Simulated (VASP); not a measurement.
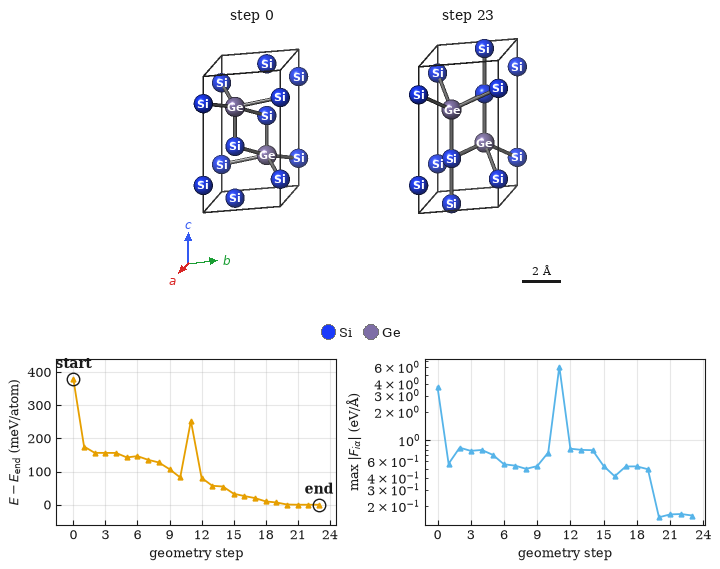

First and last geometry of a relaxation of solid Si₃Ge (a generated structure, set up in P-3m1), with the history of the run. Style: ball-and-stick. Shown: the cell of the calculation, slightly off an axis.

The run lets cell and atoms move.

The calculation used VASP 6.6.1, Kohn-Sham DFT of a periodic cell, PBE, VASP PAW PBE potentials, recommended.

The input:
```
SYSTEM = Si3Ge
PREC = Normal
ENCUT = 520
EDIFF = 1E-4
ISMEAR = 0
SIGMA = 0.15
LREAL = .FALSE.
LASPH = .TRUE.
NELM = 60
ALGO = Fast
ISIF = 3
LWAVE = .FALSE.
LCHARG = .FALSE.
GGA = PE
IBRION = 2
NSW = 24
EDIFFG = -0.08
```

Run as
```bash
cat potpaw_PBE.64/Si/POTCAR potpaw_PBE.64/Ge_d/POTCAR > POTCAR
mpirun -np 1 vasp_std > vasp.out
```

> What do the curves and the structures tell?

The relaxation stopped without meeting its thresholds, so the last structure isn't shown to be converged. The energy falls by 379 meV per atom in 23 geometry steps. Largest force component: 3.7 eV/Å at the start, 0.16 eV/Å at the end. Pressure: 19.92 GPa at the start and 0.18 GPa at the end. The largest moves relative to the cell, 0.88 Å, are those of Si atoms. By element the largest moves are Si 0.88 Å, Ge 0.52 Å. The volume changes by +15.4 %, with a = b 4.239 → 4.391 Å (+3.6 %), c 7.444 → 8.008 Å (+7.6 %). Among the contacts that change: Si–Si 2.722 → 3.952 Å, Ge–Si 2.159 → 2.676 Å, Ge–Si 2.456 → 2.866 Å, Si–Si 2.829 → 2.466 Å. Among the angles between lasting bonds that change: Ge–Si–Ge 111.6° → 82.0°, Ge–Si–Ge 113.3° → 100.4°, Si–Si–Ge 76.3° → 89.0°. The space group stays P-3m1 (No. 164). The volume changes by over a tenth within one run on a fixed set of plane waves, so the end point should be relaxed again from the new cell. It ran on 1 thread of Intel(R) Xeon(R) Platinum 8488C (Sapphire Rapids), with other jobs on the host.

| step | E − E(0), meV/atom | largest force component, eV/Å | pressure, GPa | volume, Å³/atom |
| --- | --- | --- | --- | --- |
| 0 | 0.00 | 3.6863 | 19.92 | 14.479 |
| 1 | -203.35 | 0.5656 | -5.81 | 18.560 |
| 2 | -222.49 | 0.8379 | -0.58 | 17.238 |
| 3 | -222.61 | 0.7754 | -1.65 | 17.441 |
| 4 | -222.71 | 0.7924 | -1.47 | 17.379 |
| 5 | -236.29 | 0.7027 | -1.16 | 17.087 |
| 6 | -232.38 | 0.5580 | 4.69 | 16.217 |
| 7 | -243.54 | 0.5404 | 1.87 | 16.656 |
| 8 | -251.44 | 0.4992 | 1.70 | 16.687 |
| 9 | -271.80 | 0.5334 | 1.60 | 16.781 |
| 10 | -296.71 | 0.7442 | 1.51 | 16.969 |
| 11 | -125.97 | 6.0965 | 6.44 | 17.348 |
| 12 | -297.94 | 0.8173 | 1.31 | 16.986 |
| 13 | -321.76 | 0.7940 | -1.53 | 17.457 |
| 14 | -324.07 | 0.7882 | -2.34 | 17.636 |
| 15 | -345.77 | 0.5354 | -0.81 | 17.258 |
| 16 | -352.80 | 0.4162 | -2.29 | 17.075 |
| 17 | -358.94 | 0.5290 | 1.03 | 16.713 |
| 18 | -368.93 | 0.5302 | 0.00 | 16.843 |
| 19 | -372.15 | 0.4946 | -0.54 | 16.967 |
| 20 | -378.36 | 0.1527 | -0.63 | 16.790 |
| 21 | -378.95 | 0.1638 | 0.66 | 16.701 |
| 22 | -378.98 | 0.1654 | -0.17 | 16.721 |
| 23 | -378.98 | 0.1595 | 0.18 | 16.712 |

Run time: the PBE cell relaxation behind this (8 atoms in its input) lasted 4.5 min of wall time on one MPI rank of Intel Xeon Platinum 8488C (Sapphire Rapids). The machine was shared with other jobs.
